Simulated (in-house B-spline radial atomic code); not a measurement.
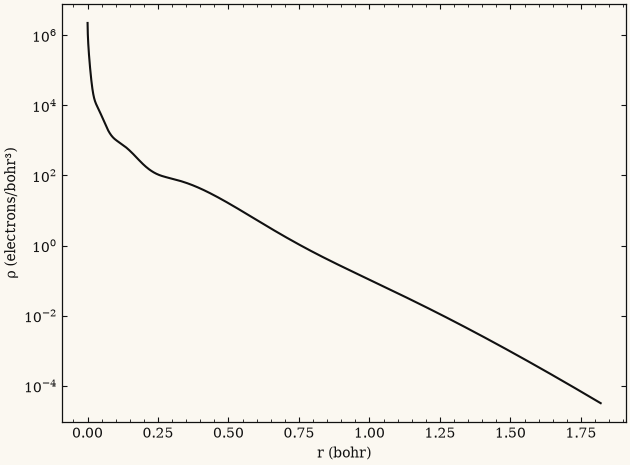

System: Po²⁶⁺ (Z = 84, 58 electrons), configuration [Kr] 4d9 4f12 5p1 (open shells shared over both j by 2j + 1). Theory: Dirac-Hartree-Fock, average of configuration, Fermi nucleus, basis-set limit (computed with an in-house B-spline radial code).

The plot shows the electron density ρ(r) on a logarithmic scale.

What does the plot show?

Answer. The density falls from 2.3×10⁶ electrons/bohr³ at the inner end (r = 0.00024 bohr) to 0.001 at r = 1.50 bohr, a common measure of the size of an atom or ion. The highest occupied orbital, 5p3/2 (⟨r⟩ = 0.775 bohr, −698.4 eV), is also the most diffuse and sets the fall-off far out: over the last part drawn ln ρ falls by 11 per bohr, against 2√(−2ε) = 14 for the pure exponential. The steps in the slope mark the shells; the radial density has its minima at 0.021, 0.086 and 0.25 bohr.

Time and hardware: the run behind this took 1 s of wall time on one thread (processor not recorded).
